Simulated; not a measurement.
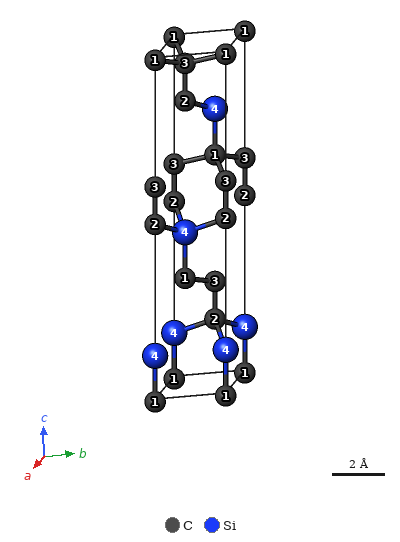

The input geometry (ball-and-stick view of the cell 3 times as large as that of the calculation, set on its symmetry axes, seen slightly off an axis; atoms are numbered from 1 in the order of the input). An atom can appear more than once, as a periodic image.

## Run report: SiC$_{3}$, Wannier-function calculation

- system: SiC$_{3}$ (4 atoms in the cell)
- method: maximally localised Wannier functions of PBE bands, plane waves, PAW, no spin polarisation

The structure was built on a prototype by a generator. The geometry comes from this level: r2SCAN. It belongs to a series of runs on one base structure; here: all s p, disentangled. Figures and captions count atoms from 1; the log counts them from 0 in places.

## The program's output
```
basis.fft_grid_basis auto: the FFT boxes are laid along the combinations [[1, -1, 0], [0, 1, 0], [0, -1, 1]] of the cell's own vectors, 2.831, 4.948 and 2.831 Å long. The dense box has 20×36×20 points. Along the cell's own vectors, as sized, it would have 36×36×36, 3.24 times as many. Of the 6 symmetry operations that the crystal satisfies within crystal.symmetry.tolerance (time reversal apart; of a slab, those that keep its plane) the dense box along the cell's own vectors carries 6, and the one as laid loses 4 of those. basis.fft_grid_basis: typed keeps the cell's own vectors: state it where this run's energies or levels are differenced outside the engine with another run's, or held beside a run that keeps those vectors. Those combinations have planes normal to reciprocal vector 3, as the cell's own vectors have. Each planar average written beside output.write_density, output.write_potential has a row for each plane of the box: 20. The volumetric files lie along those combinations, not along the cell's own vectors: a cube or XSF file states them, and fields.json those of NumPy files.
scf.n_extra_bands = 16 over 8 filled bands (N_el = 16.0): the run solves 24 bands
Engine: dft, aarch64-unknown-linux-gnu
Pseudopotentials: kind: paw
Pseudopotential: C, paw, valence charge 4, recommended cutoff 420 eV (normal), C.paw
Pseudopotential: Si, paw, valence charge 4, recommended cutoff 420 eV (normal), Si.paw
Functional definition: PBE
  parameter kappa = 0.804
  parameter beta = 0.06672455060314922
  exchange = pbe_x(kappa = kappa, mu = beta*pi^2/3)
  correlation = pbe_c(beta = beta)
Crystal: 4 atoms, lattice volume = 32.411 Å³
Basis set: ecut = 420 eV, 663 PW (Γ), FFT grids on a1−a2, a2, −a2+a3
Bands: 24, of which v1, the nominal top of the filled ones, is band 8 counted from 1 (7 counted from 0)
Symmetry: 6 space group operations
Space group: R3m (ITA 160), of the structure as read, at distance tolerance 3.2e-5 Å
k-points: 65 of 512 (time reversal used)
Non-local potential: C, projectors of the file, l = 0: 2, l = 1: 2, l = 2: 1
Non-local potential: Si, projectors of the file, l = 0: 2, l = 1: 2, l = 2: 2
PAW form: soft (Blöchl's): semilocal exchange-correlation on the pseudo side does not see the compensation charge
PAW one-centre angular grid: C, 110 points (default); XC on 64 Gauss nodes
PAW one-centre angular grid: Si, 110 points (default); XC on 64 Gauss nodes
Initial density: superposition of atomic densities (neutral atoms: chi_scale 0, normalization atom), corrected by the library's trained network
Initial wavefunctions: pseudopotential atomic-orbital guess
Functional: x = pbe(κ = 0.804, μ = 0.2195149727645171), c = pbe(β = 0.06672455060314922)
SCF iter   1: F=—  HF=-1386.565603 eV  |F-HF|=—  |Δ(HF+E_count)|=         —  Δρ=7.51e-3  dr2=3.66e-2  ethr=1.77e-3  ⟨swp⟩=5.1  Hψ=6719  notcnv=0  defer=819
preconditioner: auto → none  [insulator: Δε(μ)=1.667 eV  Ē_g=21.521 eV  n_scr=2 (ndim 8)  ℏωp=26.1 eV  f_vac=0.000  ε∞_Penn≈2.5]
SCF iter   2: F=—  HF=-1386.559887 eV  |F-HF|=—  |Δ(HF+E_count)|=   5.72e-3  Δρ=6.13e-3  dr2=1.71e-2  ethr=2.29e-4  ⟨swp⟩=2.0  Hψ=2216  notcnv=0  defer=904
SCF iter   3: F=—  HF=-1386.555895 eV  |F-HF|=—  |Δ(HF+E_count)|=   3.99e-3  Δρ=1.89e-3  dr2=6.33e-4  ethr=1.07e-4  ⟨swp⟩=2.2  Hψ=1303  notcnv=0  defer=904
SCF iter   4: F=—  HF=-1386.555910 eV  |F-HF|=—  |Δ(HF+E_count)|=   1.46e-5  Δρ=5.29e-4  dr2=6.81e-5  ethr=3.96e-6  ⟨swp⟩=2.5  Hψ=1543  notcnv=0  defer=905
SCF iter   5: F=—  HF=-1386.555906 eV  |F-HF|=—  |Δ(HF+E_count)|=   3.23e-6  Δρ=1.31e-4  dr2=2.44e-6  ethr=4.26e-7  ⟨swp⟩=2.5  Hψ=1490  notcnv=0  defer=584
SCF iter   6: F=—  HF=-1386.555908 eV  |F-HF|=—  |Δ(HF+E_count)|=   2.01e-6  Δρ=3.44e-5  dr2=2.48e-7  ethr=1.53e-8  ⟨swp⟩=2.2  Hψ=1435  notcnv=0  defer=584
SCF iter   7: F=-1386.555908 eV  HF=-1386.555908 eV  |F-HF|=2.47e-9  |Δ(HF+E_count)|=   7.76e-8  Δρ=8.45e-6  dr2=1.72e-8  ethr=6.25e-10  ⟨swp⟩=7.8  Hψ=8543  notcnv=0
SCF 1 converged in 7 iterations: F = -1386.555908 eV  dr2 = 1.72e-8
  greatest PAW one-centre occupation: 0.659 electrons in one spin orbital (limit 2), on the C atom at site 1 (counted from 0), in its partial waves of l = 0
```

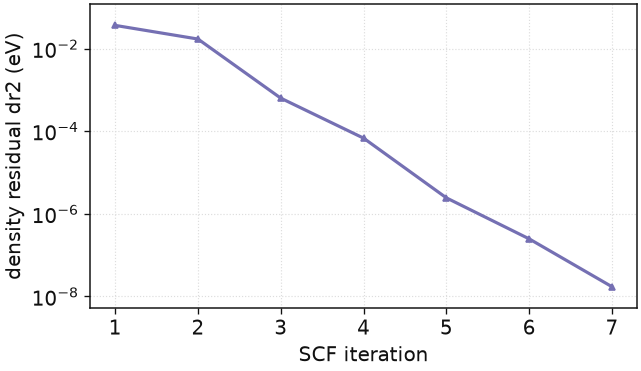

Convergence of the self-consistent field: density residual dr2 against the SCF iteration. The residual falls at every step.

```
NSCF: frozen V_eff on 73 k-points
NSCF: frozen V_eff on 67 k-points
the Wannier pass solved 67 of the 512 points of its mesh, and has the states at the others by symmetry: states obtained by the crystal's operations at points that were solved too leave a residual of 2.69e-13 eV (read by the count's bands and the next), within 5.56e-6 eV
NSCF: frozen V_eff on 67 k-points
the Wannier pass solved 67 of the 512 points of its mesh, and has the states at the others by symmetry: states obtained by the crystal's operations at points that were solved too leave a residual of 4.10e-13 eV (read by the count's bands and the next), within 5.56e-6 eV
SCF converged after 7 iterations
Free energy (F): -1386.555908 eV
Harris-Foulkes:  -1386.555908 eV  (|F-HF|=2.47e-9)
Internal energy: -1386.555908 eV  (E = F + TS)
E sigma→0 (E₀):  -1386.555908 eV
Fermi energy:    11.277416 eV
--- Per-component energies (eV) ---
  E_band       = 57.321152
  E_kinetic    = 314.584470
  E_local      = -255.381882  (includes V_loc(G=0)·N_el)
  E_nonlocal   = 106.077302
  E_hartree    = 71.215270
  E_xc         = -201.663797
  E_vxc        = -228.557884  (∫ρ·V_xc dr)
  E_paw        = -810.118770  (= ΣΔE_a)
  E_vpaw       = -21.830277  (= ΣTr[D̂ρ^β])
  E_aug_tail   = 0.000028  (compensation charges beyond the density's cutoff)
  E_ewald      = -611.268529
  E_smearing   = -0.000000  (= −TS)
  E_closure    = -0.000000  (closes the sum)
  Σ components = -1386.555908   (vs F -1386.555908, Δ=0.00e0)
--- Band table (eV; the first three rows and the last of 65) ---
  k-point 0: bands = ["-7.2059", "-2.4884", "-0.0353", "8.4353", "8.4353", "10.2938", "11.2774", "11.2774", "15.1246", "15.9823", "15.9823", "16.1742", "19.5342", "19.8890", "19.8890", "24.3824", "26.4137", "27.6027", "27.6027", "29.6076", "30.3936", "30.3936", "31.5483", "33.2058"]
  k-point 1: bands = ["-6.8927", "-2.2724", "0.3038", "7.0083", "8.0239", "9.7031", "10.2001", "10.7547", "15.5108", "16.1643", "16.7830", "16.8435", "18.9618", "20.6042", "20.7046", "24.8056", "25.2577", "26.9103", "27.3088", "29.1055", "30.7623", "31.7154", "32.0888", "32.4130"]
  k-point 2: bands = ["-5.9718", "-1.6463", "1.1689", "4.4695", "7.2170", "7.2468", "9.0797", "9.8123", "15.0480", "16.0212", "18.3629", "18.3912", "18.9631", "21.3389", "22.2009", "23.6935", "24.8939", "26.6790", "26.7948", "28.9802", "31.5525", "32.3958", "34.5487", "34.8605"]
  k-point 64: bands = ["-6.4536", "-4.8747", "4.1536", "6.3020", "8.5214", "8.5214", "10.9258", "10.9258", "15.2023", "16.5710", "16.5710", "16.8353", "20.4188", "20.5018", "20.5018", "24.9066", "25.9537", "25.9537", "27.3968", "27.4689", "27.4689", "27.9383", "31.5794", "34.7219"]
Wannier search: line search 1 of at most 3000: gauge-dependent spread (as the search counts it) 6.1433874 Å², largest recent change 3.3e0 Å² and fall left 1.5e-2 Å² against conv_tol 1.0e-8 Å², 0 stops escaped
```

## File rho_z.tsv
```
# z_ang	rho[e/angstrom^3]
# format = dft-planar-average/11
# lattice	1.415433959	0.817201178	4.670073429
# lattice	-1.415433959	0.817201178	4.670073429
# lattice	0.000000000	-1.634402355	4.670073429
# sites	4
# site	6	1.415433959	0.817201178	4.785488117
# site	6	0.000000000	-0.000000000	6.850443860
# site	6	0.000000000	-0.000000000	5.312288897
# site	14	0.000000000	-0.000000000	12.239738058
0.000000	4.422621e-1
0.247391	4.650028e-1
0.494781	4.873695e-1
0.742172	5.077650e-1
0.989563	5.267580e-1
1.236953	5.451130e-1
1.484344	5.617322e-1
1.731735	5.736071e-1
1.979125	5.779171e-1
2.226516	5.741976e-1
2.473907	5.633445e-1
2.721297	5.448349e-1
2.968688	5.173411e-1
3.216079	4.827651e-1
3.463469	4.477231e-1
3.710860	4.199812e-1
3.958251	4.042573e-1
4.205641	4.009995e-1
4.453032	4.078778e-1
4.700423	4.223166e-1
```

## File wannier.spreads.toml
```
omega_i_ang2 = 12.359188974586914
omega_d_ang2 = 0.03759442424505205
omega_od_ang2 = 2.0531841315498673
omega_total_ang2 = 14.449967530381834
least_projectability = 0.49339056580790486
b_vectors_match_mmn = true
n_iter = 47
converged = true
rejected_fitted_steps = 1
dis_converged = true
dis_n_iter = 386
dis_n_moved = 0
dis_level_miss = 0.0018217471346554381

[[wannier]]
r = [1.4154334488143283, 0.8172016173313679, 5.227639764845052]
spread = 0.7072325945766771

[[wannier]]
r = [1.7481891255418467, 1.0093177287395259, 4.603127954156707]
spread = 0.713151725097358

[[wannier]]
r = [1.415434629501944, 0.43296840862441627, 4.603128187730251]
spread = 0.7131517760759358

[[wannier]]
r = [1.0826786466777238, 1.0093169549954126, 4.603126864694683]
spread = 0.7131518306861437

[[wannier]]
r = [0.36314172291984814, -0.20966001215736274, 5.450261595578701]
spread = 0.717632698186847

[[wannier]]
r = [0.00000005701652589977424, 0.41931992867700024, 5.450261675479068]
spread = 0.7176327783309802

[[wannier]]
r = [-0.36314164009296024, -0.20965990249815547, 5.450261759220348]
spread = 0.7176328489864119

[[wannier]]
r = [-0.0000001036921280554568, -0.000000007389602406694136, 4.841023947108791]
spread = 0.7464810417414753

[[wannier]]
r = [-0.3690052348296838, 0.21304963156409246, 6.782740042293944]
spread = 0.8958634343655802

[[wannier]]
r = [0.3690090394637199, 0.21304298745996555, 6.782740880226404]
spread = 0.8958634861988273

[[wannier]]
r = [-0.000003447621783220165, -0.42609270931708954, 6.782740593868337]
spread = 0.8958635145756375

[[wannier]]
r = [-0.00000036862231270297615, 0.00000005809920736242304, 7.258099680960952]
spread = 0.9241156555282615

[[wannier]]
r = [0.6600217327254885, -0.3810635986666792, 12.601796615754575]
spread = 1.241065999343732

[[wannier]]
r = [-0.00000007976643176617888, 0.7621273873657741, 12.601796601646344]
spread = 1.2410660000087717

[[wannier]]
r = [-0.660021634720384, -0.38106377476267467, 12.601796626812472]
spread = 1.2410660342572157

[[wannier]]
r = [-0.0000000436004089078697, -0.000000012836867243117339, 11.1615485721465]
spread = 1.3689961124214562

[[curvature_check]]
after_line_search = 24
omega_tilde_before_ang2 = 3.2827288483478623
krylov_steps = 49
lowest_ritz_value_ang2 = -2.9788466107384184
residual_ang2 = 4.216840346534155e-17
settled = true
first_negative_step = 3
curvature_along_ang2 = -0.7997193459163565
angle_rad = 1.5707963267948966
omega_tilde_after_ang2 = 2.9460461924561256
outcome = "escaped"

[[curvature_check]]
after_line_search = 47
omega_tilde_before_ang2 = 2.0907785557949192
krylov_steps = 30
lowest_ritz_value_ang2 = 0.09928533014166077
residual_ang2 = 5.902095726856942e-10
settled = true
outcome = "no-negative-curvature"
```

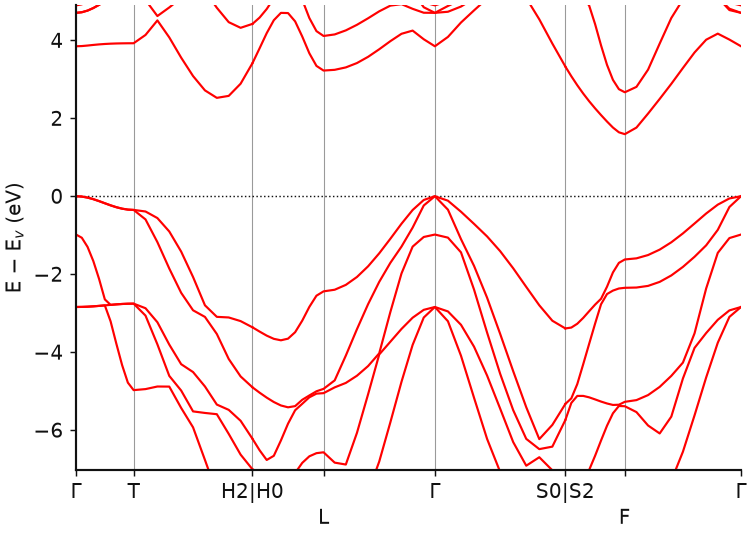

Band structure along Γ–T–H2|H0–L–Γ–S0|S2–F–Γ, with energies from the valence-band top. There is a gap of 1.59 eV on this path, indirect, from Γ to F.

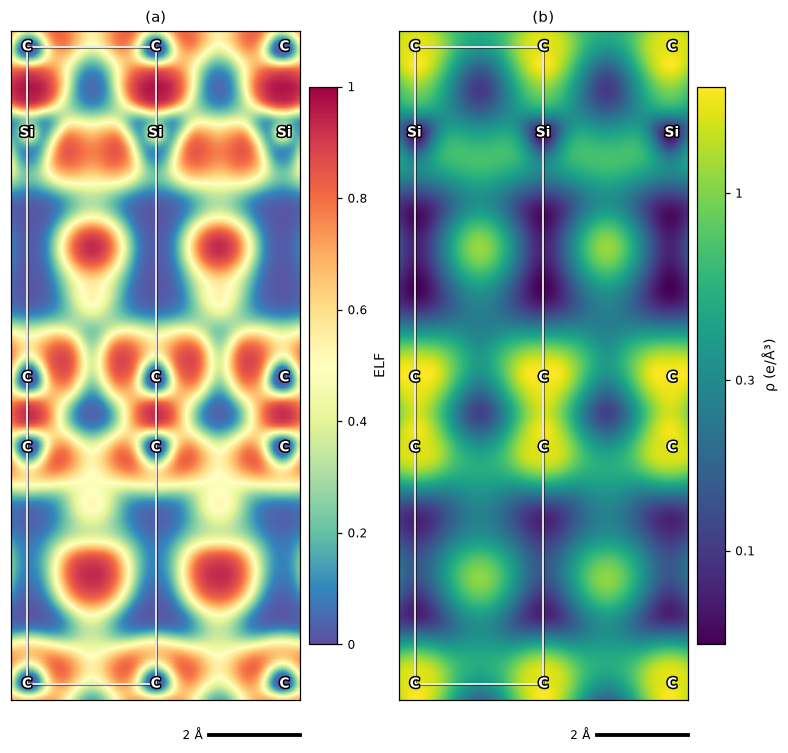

(a) ELF; (b) valence charge density (pseudo) on the (010) plane of the conventional cell. The section cuts through C and Si sites. C–C (1.54 Å): ρ at the midpoint is about 1.6 e/Å³; the ELF peaks at about 0.90 between the atoms (a covalent bond). Away from the nuclei the density in this plane falls to 0.05 e/Å³ at its lowest. The fields are those of the smooth PAW valence density.

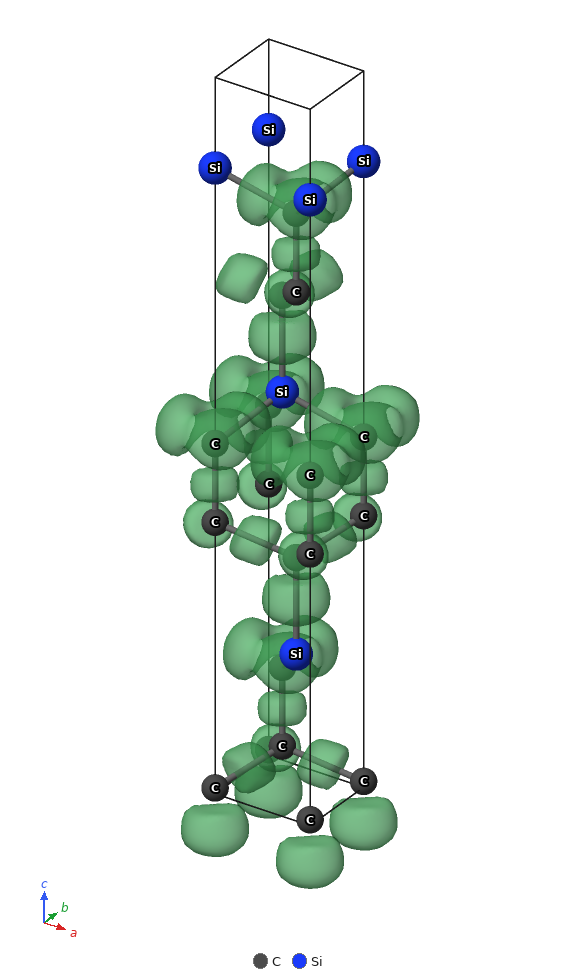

Isosurface of the electron localisation function at 0.75 (green), seen slightly off an axis. Core shells and regions of very low density are left out. Sticks mark near contacts. The outline is the cell set on symmetry axes. Profiles from the grid: C–C (1.54 Å): the ELF peaks at about 0.90 between the atoms (a shared electron pair).

This output came from the following input.

## Input file
```yaml
crystal:
  lattice:
    - [1.4154339595, 0.8172011775, 4.6700734293]
    - [-1.4154339595, 0.8172011775, 4.6700734293]
    - [0.0, -1.6344023551, 4.6700734293]
  atoms:
    - { symbol: C, position: [1.0082378924, 0.0082378924, 0.0082378924] }
    - { symbol: C, position: [0.4889604674, 0.4889604674, 0.4889604674] }
    - { symbol: C, position: [0.3791724033, 0.3791724033, 0.3791724033] }
    - { symbol: Si, position: [0.8736292368, 0.8736292368, 0.8736292368] }
kpoints:
  mp_grid: { grid: [8, 8, 8] }
  band_path:
    path:
      - [[0.0, 0.0, 0.0], [-0.5, -0.5, -0.5], [-0.5, -0.187080252071, -0.812919747929]]
      - [[-0.187080252071, 0.187080252071, -0.5], [-1.713880183522e-16, -3.003003250934e-17, -0.5], [0.0, 0.0, 0.0], [-2.125553743641e-16, 0.3435401260355, -0.3435401260355]]
      - [[-0.3435401260355, -2.85416510856e-17, -0.6564598739645], [-0.5, 2.689872697537e-17, -0.5], [0.0, 0.0, 0.0]]
    npoints: 10
hamiltonian:
  xc: pbe
scf:
  occupations: { method: fixed }
  n_extra_bands: 16
output:
  forces: false
  stress: false
  eigenvalues: true
  wannier:
    kmesh: [8, 8, 8]
    projections:
      - { species: C, l: s, shell: 2 }
      - { species: C, l: p, shell: 2 }
      - { species: Si, l: s, shell: 3 }
      - { species: Si, l: p, shell: 3 }
    minimise: true
    write_hr: true
    conv_tol: 1.0e-08
    max_iter: 3000
    disentanglement: { window: [-14.72, 28.87], frozen_window: [3.28, 14.37] }
  write_density: true
  write_potential: true
  elf: true
  volumetric_format: npy
```

## File wannier.win
```
! dft wannier90 interface
! projections by site (counted from 0) and shell: 0 2S, 1 2S, 2 2S, 0 2P, 1 2P, 2 2P, 3 3S, 3 3P
! states of the run's bands (counted from 1): 1-22
num_bands = 22
num_wann  = 16
num_iter  = 2000
conv_tol = 1e-8
conv_window = 5
dis_win_min = -14.72
dis_win_max = 28.87
dis_froz_min = 3.28
dis_froz_max = 14.37
dis_num_iter = 10000
guiding_centres = true
write_hr = true

begin unit_cell_cart
Ang
       1.4154339594964234       0.8172011775187316        4.670073429302917
      -1.4154339594964234       0.8172011775187316        4.670073429302917
                      0.0      -1.6344023550874636        4.670073429294168
end unit_cell_cart

begin atoms_frac
C               1.0082378924             0.0082378924             0.0082378924
C               0.4889604674             0.4889604674             0.4889604674
C               0.3791724033             0.3791724033             0.3791724033
Si              0.8736292368             0.8736292368             0.8736292368
end atoms_frac

mp_grid = 8 8 8
```

Launched with:
```bash
dft run input.yaml --threads 4 --pin off --max-ram 3686MiB --backend cpu --events-out ev --progress --plain --runs-dir out
```

## Results in brief

| quantity | value |
| --- | --- |
| outcome | converged |
| space group (tolerance 0.01 Å) | R3m (160) |
| electrons treated | 16 |
| free energy | −1386.5559 eV |
| total spread of the Wannier functions | 14.450 Å² |
| Fermi energy | 11.277 eV |
| gap on the k-point mesh | 1.59 eV |
| hardware | 4 threads of Arm Neoverse V2, 24 GiB of memory available, shared host |
| wall time | 9.9 s (CPU time 34 s) |
| peak memory | 0.64 GiB |
